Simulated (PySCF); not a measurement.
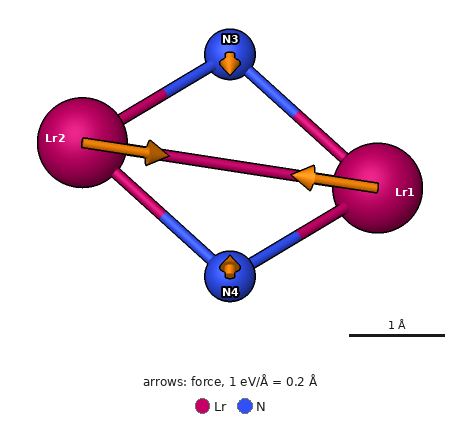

Starting geometry of Lr2N2 with the computed forces as orange arrows. A ball-and-stick model, seen at a tilt.

Method: RKS PBE0, Lr Stuttgart RSC 1997 with ECP60, N def2-SVP; non-relativistic Hamiltonian with scalar-relativistic core potentials; density fitting in PySCF.

The input:
```
mol = gto.M(atom='''
Lr     0.00000     0.00000     1.61700
Lr    -0.00000    -0.00000    -1.61700
N      1.38280    -0.00000    -0.00000
N     -1.38280     0.00000     0.00000''',
    basis={'Lr': 'Stuttgart RSC 1997', 'N': 'def2-SVP'},
    ecp={'Lr': 'Stuttgart RSC 1997'},
    charge=0, spin=0)
mf = dft.RKS(mol, xc='PBE0')
mf.grids.atom_grid = (50, 194)  # f atoms: at least (60, 302), unpruned
mf = mf.density_fit()  # Lr AutoAux, N def2-universal-JKFIT
mf.conv_tol = 1e-08; mf.max_cycle = 55
mf.kernel(dm0)
# quasi-Newton relaxation in Cartesian coordinates to a largest gradient under 0.00045 Eh/bohr, steps kept in the point group
```

Launched with:
```bash
OMP_NUM_THREADS=4 python run.py
```

Question: Is this structure relaxed? If not, where do the atoms go?

Answer: It isn't relaxed: the largest force vector, on Lr atoms, is 4.83 eV/Å. The atoms end up moving mostly along the starting forces (cosine between the two patterns 0.97). After 4 geometry steps the energy has fallen by 18.2 kcal/mol. The largest force component goes from 4.8 to 0.0024 eV/Å. The largest moves after the best rigid fit, 0.15 Å, are those of Lr1 and Lr2. Largest moves by element: Lr 0.15 Å, N 0.01 Å. Near-neighbour distances that change, for instance: Lr1–Lr2 3.234 → 2.940 Å, Lr1–N3 2.128 → 2.014 Å. Bond angles that change, for instance: N3–Lr1–N4 81.1° → 86.2°, Lr1–N3–Lr2 98.9° → 93.8°, Lr2–Lr1–N3 40.5° → 43.1°. The run took 62 s on 4 threads of AMD EPYC 9R45 96-Core Processor (Zen 5), with other jobs on the host, peak memory 1.7 GiB.
